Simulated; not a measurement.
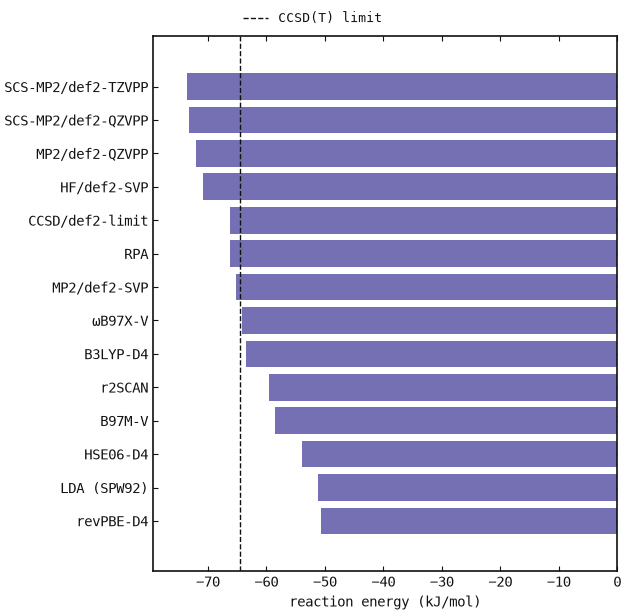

Electronic reaction energy of BSiSbNH₇ (N[B]([SiH3])[SbH2]) + CH₇NSi (CN[SiH3]) → CH₉NSi₂ (CN([SiH3])[SiH3]) + BSbNH₅ (N[BH][SbH2]) (SMILES in brackets) at several levels (functionals in def2-TZVPP unless a basis is named), isolated molecules at PBE0-D4 triple-zeta geometries, minima by their frequencies, no zero-point or thermal terms. The line is frozen-core CCSD(T) at the basis limit (MP2 extrapolated from triple and quadruple zeta, plus CCSD(T) less MP2 in a smaller set). RPA holds a correlation term that converges slowly with the basis, so part of the distance to the limit is basis error. No dispersion term is added to r2SCAN. The distance of SCS-MP2/def2-TZVPP, SCS-MP2/def2-QZVPP, MP2/def2-QZVPP, HF/def2-SVP and MP2/def2-SVP to the limit includes basis error. Core potentials past Kr.

Q: What range do the values span, the line included?

A: From −73.5 kJ/mol (SCS-MP2/def2-TZVPP) to −50.6 kJ/mol (revPBE-D4).

Q: Which level comes closest to the line (CCSD(T) limit), and which misses most?

A: Closest ωB97X-V (−64.2 kJ/mol), against −64.6 kJ/mol; farthest revPBE-D4 (−50.6 kJ/mol).

Known limits of this run: outer-core shells are correlated without core-valence functions, which makes the correlated values less sure; spin-orbit coupling is left out, and with Sb it can shift these values.
